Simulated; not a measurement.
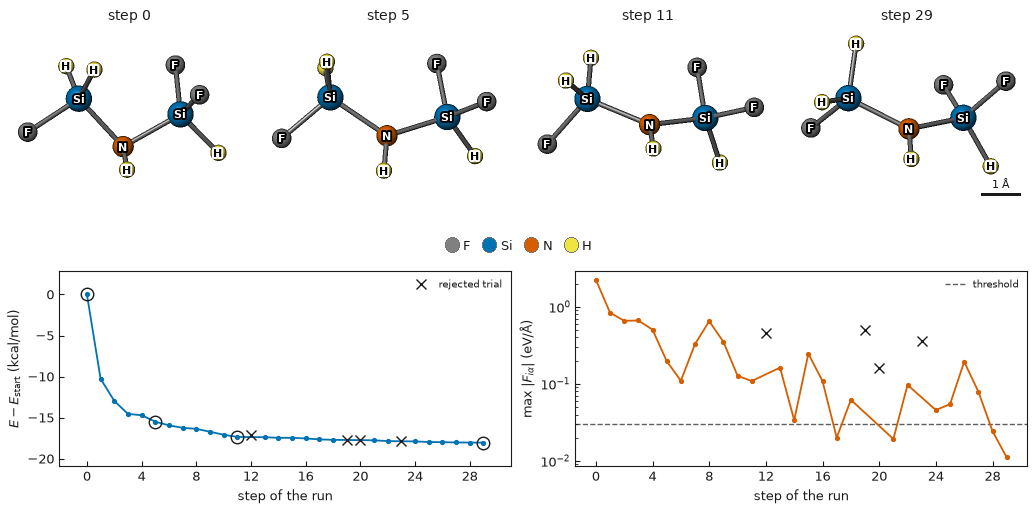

Frames of a relaxation of Si2NH4F3 (coarse preliminary run), marked on the history of the run. Style: ball-and-stick. Shown at a tilt.

The start comes from a force field.

The calculation used RKS PBE-D4/def2-SVP. Set-up: force threshold 0.03 eV/Å; at most 200 steps.

> What happens along the run?

The atom that moves furthest after the best rigid fit is an H atom (1.55 Å). By element the largest moves are H 1.55 Å, F 1.34 Å, N 0.87 Å, Si 0.26 Å. Among the contacts that change: Si–Si 2.698 → 3.113 Å, H–N 0.989 → 1.025 Å, H–Si 1.466 → 1.497 Å, N–Si 1.695 → 1.726 Å. Among the angles between lasting bonds that change: Si–N–Si 104.1° → 127.3°, Si–N–H 105.7° → 116.3°, F–Si–N 102.6° → 111.1°. After 25 accepted moves (29 points after the start) the energy has fallen by 18.0 kcal/mol. Largest force component: 2.3 eV/Å at the start, 0.011 eV/Å at the end. The line search rejected the trial steps at points 12, 19, 20, 23 of the run, counted from 0. The forces were under the threshold at step 17 (counted from 0), but the run went on from there. Cost: 37 s on 4 threads of Arm Neoverse V1, with other jobs on the host. From step 0 to 5: an F atom moves most (0.78 Å), energy −15.5 kcal/mol. From step 5 to 11: an H atom moves most (0.87 Å), energy −1.86 kcal/mol. From step 11 to 29: an F atom moves most (0.77 Å), energy −0.69 kcal/mol.
